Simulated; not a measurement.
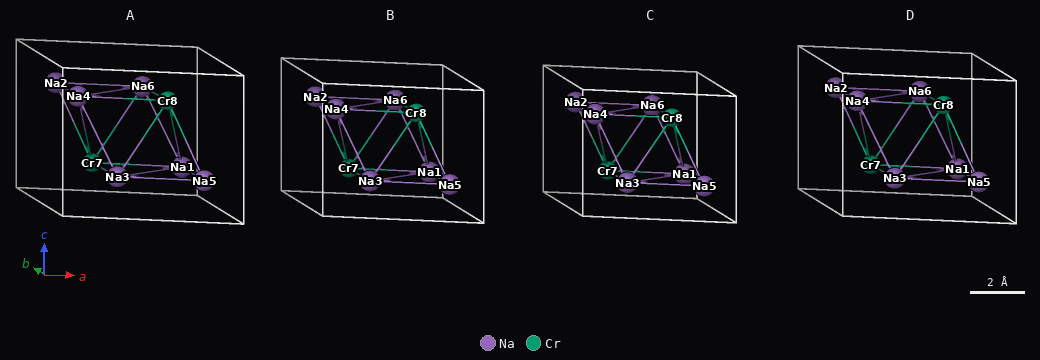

4 geometries from one relaxation of crystalline Na$_{3}$Cr (built on the Ni3Sn (D0_19)_194 type) (coarse preliminary run), in shuffled order. Style: ball-and-stick. Shown: the cell of the calculation, slightly off an axis.

Case: Ni3Sn (D0_19) type (P6_3/mmc, No. 194).

Theory: DFT PBE, scalar-relativistic, plane waves, PAW. (plane-wave cutoff 420 eV; k-point mesh 3 × 3 × 4; occupations gaussian; smearing width 0.1 eV; collinear spin; cell and atoms relaxed; force threshold 0.04 eV/Å; at most 70 steps)

Put them in the order of the run, from the start to the converged end.

Answer. C, B, D, A. They are steps 0, 1, 3, 7, at +369 meV per atom, +164 meV per atom, +37.9 meV per atom relative to the last. The largest moves relative to the cell, 0.081 Å, are those of Na1, Na2, Na3, Na4, Na5 and Na6. Na4 goes along [1 2 0]. Cr stays in place. The volume changes by +62.5 %, with a = b 5.996 → 7.063 Å (+17.8 %), c 4.813 → 5.638 Å (+17.2 %). Some distances before and after: Na1–Na3 3.004 → 3.678 Å, Na1–Na2 2.966 → 3.529 Å, Na1–Cr7 2.998 → 3.532 Å, Na1–Cr8 2.962 → 3.430 Å. The space group stays P6_3/mmc (No. 194). After 5 accepted moves (7 points after the start) the energy has fallen by 369 meV per atom. Largest force component: 0.15 eV/Å at the start, 0.005 eV/Å at the end. Pressure: 15.35 GPa at the start and −0.16 GPa at the end. The SCF was repeated twice at an unchanged geometry on a basis and grid sized afresh for the cell, which shifted the energy by 23.6 meV per atom at most. The run took 2.1 min on 1 thread of Intel(R) Xeon(R) Processor @ 2.70GHz, with other jobs on the host, peak memory 0.63 GiB.
